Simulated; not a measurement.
**C4H9N (cyclobutylamine): B3LYP/def2-SVP**

What is the vertical singlet–triplet gap of C4H9N (cyclobutylamine) at B3LYP/def2-SVP? 

The results are computed with an electronic-structure code.

34 further runs of the same task are left out: 34 set aside as unsound or not needed. Runs told in other sessions of the task aren't counted.

### 1 The structure to begin with

C4H9N has 14 atoms, charge 0, and is taken as a singlet. As SMILES, `NC1CCC1`. The shape is that of a PBE0-D4/def2-TZVP optimisation. This is one conformer, not always the lowest.

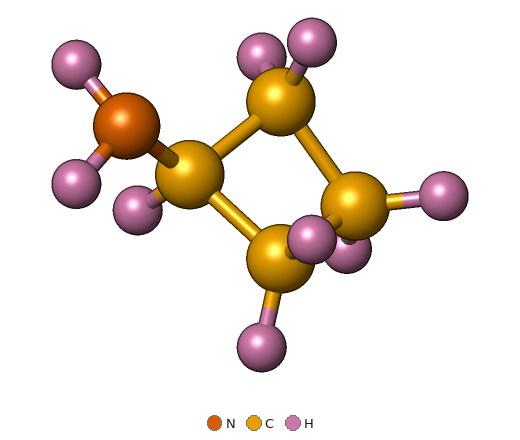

Viewed from a chosen angle; nitrogen orange, carbon amber, hydrogen pink.

### 2 A single-point energy at B3LYP/def2-SVP

Input file molecule.yaml:

```yaml
basis:
  gaussian:
    orbitals: def2-SVP
crystal:
  periodic: [false, false, false]
  atoms:
    - symbol: "N"
      position_ang: [-1.210760, 0.379800, 1.437880]
    - symbol: C
      position_ang: [-0.595880, -0.218410, 0.273490]
    - symbol: C
      position_ang: [0.882920, -0.619240, 0.398220]
    - symbol: C
      position_ang: [1.095800, -0.094430, -1.034250]
    - symbol: C
      position_ang: [-0.192190, 0.733180, -0.864300]
    - symbol: H
      position_ang: [-2.139910, 0.717190, 1.212490]
    - symbol: H
      position_ang: [-1.323230, -0.310580, 2.171820]
    - symbol: H
      position_ang: [-1.165090, -1.062820, -0.146330]
    - symbol: H
      position_ang: [1.120740, -1.662550, 0.613560]
    - symbol: H
      position_ang: [1.373900, 0.023910, 1.132330]
    - symbol: H
      position_ang: [0.973650, -0.885210, -1.777340]
    - symbol: H
      position_ang: [2.020620, 0.442300, -1.246860]
    - symbol: H
      position_ang: [-0.864700, 0.835020, -1.717980]
    - symbol: H
      position_ang: [0.024130, 1.721840, -0.452720]
hamiltonian:
  xc: {name: B3LYP}
accuracy: high
output:
  orbitals: {seedname: orbitals}
```

On the command line:

```console
$ dft run molecule.yaml --threads 1 --pin off --max-ram 3480MiB --events-out events.jsonl --progress --plain --runs-dir runs
```

Standard output:

```text
Warning: RAYON_NUM_THREADS=1 ignored (pool sized by the plan → 1); use --threads N
Functional definition: B3LYP
  name "B3LYP"
  parameter a0 = 0.2
  parameter ax = 0.72
  parameter ac = 0.81
  exchange = (1 - a0 - ax)*slater_x + ax*b88_x + a0*exact_x
  correlation = (1 - ac)*vwn_rpa_c + ac*lyp_c
2931 factors; integrals over basis functions are off by at most 3.5e-9 eV
mean field evaluation 1: about -5769.2427 eV, gradient 6.6e1 eV
mean field evaluation 2: about -5761.2528 eV, gradient 8.8e1 eV
mean field evaluation 4: about -5779.5895 eV, gradient 2.4e0 eV
mean field evaluation 8: about -5779.8762 eV, gradient 1.7e-1 eV
mean field evaluation 16: about -5779.8763 eV, gradient 1.2e-5 eV
mean field -5779.87632522 eV, -212.4065372110 hartree, gradient 1.2e-8 eV, S^2 0.000000; 0 other end points of the search recorded, 0 dependent functions left out
reference -5779.87637096 eV, -212.4065388917 hartree; 20, 20 occupied and 95, 95 virtual orbitals, 2931 factors
Total energy: -5779.87637096 eV, -212.4065388917 hartree
```

It took 6.3 s on 1 thread of AMD EPYC 9R45 (Zen 5), shared host; peak memory 0.5 GiB.

### 3 The triplet, same level

Input file job.yaml:

```yaml
basis:
  gaussian:
    orbitals: def2-SVP
crystal:
  periodic: [false, false, false]
  atoms:
    - {symbol: "N", position_ang: [-1.210760, 0.379800, 1.437880]}
    - {symbol: C, position_ang: [-0.595880, -0.218410, 0.273490]}
    - {symbol: C, position_ang: [0.882920, -0.619240, 0.398220]}
    - {symbol: C, position_ang: [1.095800, -0.094430, -1.034250]}
    - {symbol: C, position_ang: [-0.192190, 0.733180, -0.864300]}
    - {symbol: H, position_ang: [-2.139910, 0.717190, 1.212490]}
    - {symbol: H, position_ang: [-1.323230, -0.310580, 2.171820]}
    - {symbol: H, position_ang: [-1.165090, -1.062820, -0.146330]}
    - {symbol: H, position_ang: [1.120740, -1.662550, 0.613560]}
    - {symbol: H, position_ang: [1.373900, 0.023910, 1.132330]}
    - {symbol: H, position_ang: [0.973650, -0.885210, -1.777340]}
    - {symbol: H, position_ang: [2.020620, 0.442300, -1.246860]}
    - {symbol: H, position_ang: [-0.864700, 0.835020, -1.717980]}
    - {symbol: H, position_ang: [0.024130, 1.721840, -0.452720]}
output:
  orbitals: {seedname: orbitals}
hamiltonian:
  xc: {name: B3LYP}
accuracy: high
magnetization:
  spin_polarized: true
  initial_magnetization: 2
```

On the command line:

```console
$ dft run job.yaml --threads 1 --pin off --max-ram 3480MiB --events-out events.jsonl --progress --plain --runs-dir runs
```

Standard output (excerpt; [...] marks lines left out):

```text
Warning: RAYON_NUM_THREADS=1 ignored (pool sized by the plan → 1); use --threads N
[... 7 set-up lines as earlier in the session ...]
2932 factors; integrals over basis functions are off by at most 3.5e-9 eV
mean field evaluation 1: about -5760.3494 eV, gradient 4.6e1 eV
mean field evaluation 2: about -5729.5577 eV, gradient 8.5e1 eV
mean field evaluation 4: about -5772.6825 eV, gradient 8.0e0 eV
mean field evaluation 8: about -5773.3873 eV, gradient 1.0e0 eV
mean field evaluation 16: about -5773.4025 eV, gradient 6.2e-3 eV
mean field evaluation 32: about -5773.4025 eV, gradient 4.9e-8 eV
mean field -5773.40254758 eV, -212.1686302706 hartree, gradient 4.9e-8 eV, S^2 2.003431; 3 other end points of the search recorded, 0 dependent functions left out
reference -5773.40259468 eV, -212.1686320018 hartree; 21, 19 occupied and 94, 96 virtual orbitals, 2932 factors
Total energy: -5773.40259468 eV, -212.1686320018 hartree
```

Wall time 15 s (1 thread of AMD EPYC 9R45 (Zen 5), shared host); peak memory 0.65 GiB.

### 4 What came out

Level: B3LYP/def2-SVP.

```
                                        quantity          value
                           singlet: total energy  -212.40654 Eh
                            singlet: HOMO energy       -6.25 eV
                            singlet: LUMO energy        1.47 eV
                          singlet: HOMO–LUMO gap        7.72 eV
                           triplet: total energy  -212.16863 Eh
     triplet: HOMO energy (highest over α and β)       -0.61 eV
                                   triplet: ⟨S²⟩          2.003
vertical energy of the triplet above the singlet       6.474 eV
```

What this shows: At this shape the triplet lies 6.47 eV (149 kcal/mol) above the singlet.
